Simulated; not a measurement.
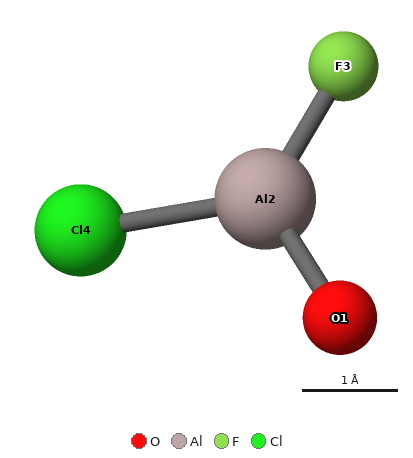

The structure (ball-and-stick view, seen at a tilt; atoms are numbered from 1 in the order of the input). Sticks mark near contacts. Bond lengths as drawn: Al–Cl 2.07 Å, Al–F 1.65 Å and Al–O 1.73 Å.

# Single-point calculation of AlClOF

The run: single-point calculation of AlClOF, multiplicity 2. Method and program: B3LYP/def2-TZVPP, UKS.

The geometry was optimised with r2SCAN/def2-SVP.

## Input
```yaml
crystal:
  periodic: [false, false, false]
  atoms:
    - {symbol: O, position_ang: [0.996221, 0.601700, 1.301824]}
    - {symbol: Al, position_ang: [0.062524, -0.095935, 0.017040]}
    - {symbol: F, position_ang: [0.279270, -1.688651, -0.354260]}
    - {symbol: Cl, position_ang: [-1.282416, 1.122585, -0.984903]}
basis:
  gaussian:
    orbitals: def2-TZVPP
total_charge: 0
magnetization:
  spin_polarized: true
  initial_magnetization: 1
hamiltonian:
  xc: {name: B3LYP}
```

Command:
```bash
dft run input.yaml --threads 1 --pin off --max-ram 3480MiB --events-out events.jsonl --progress --plain --runs-dir runs
```

## Output
```
Functional definition: B3LYP
  name "B3LYP"
  parameter a0 = 0.2
  parameter ax = 0.72
  parameter ac = 0.81
  exchange = (1 - a0 - ax)*slater_x + ax*b88_x + a0*exact_x
  correlation = (1 - ac)*vwn_rpa_c + ac*lyp_c
913 factors; their error is unknown
mean field evaluation 1: about -23870.9588 eV, gradient 6.2e1 eV
mean field evaluation 2: about -23641.3813 eV, gradient 1.5e2 eV
mean field evaluation 4: about -23884.1325 eV, gradient 4.0e1 eV
mean field evaluation 8: about -23890.1010 eV, gradient 5.6e-1 eV
mean field evaluation 16: about -23890.1464 eV, gradient 1.6e-3 eV
mean field evaluation 32: about -23889.9357 eV, gradient 5.3e0 eV
mean field -23890.14641285 eV, -877.9466873493 hartree, gradient 1.3e-5 eV, S^2 0.753261; 4 other end points of the search recorded, 0 dependent functions left out
reference -23890.14663824 eV, -877.9466956324 hartree; 24, 23 occupied and 122, 123 virtual orbitals, 913 factors
Total energy: -23890.14663824 eV, -877.9466956324 hartree
```

## Results in brief

```json
{"quantity": "outcome", "value": "converged"}
{"quantity": "total energy", "value": "−877.946696 hartree"}
{"quantity": "basis functions", "value": "146"}
{"quantity": "⟨S²⟩", "value": "0.753"}
{"quantity": "SCF solution under orbital rotations", "value": "stable"}
{"quantity": "hardware", "value": "1 thread of Arm Neoverse V2, 112 GiB of memory available, shared host"}
{"quantity": "wall time", "value": "19 s"}
{"quantity": "peak memory", "value": "0.48 GiB"}
```
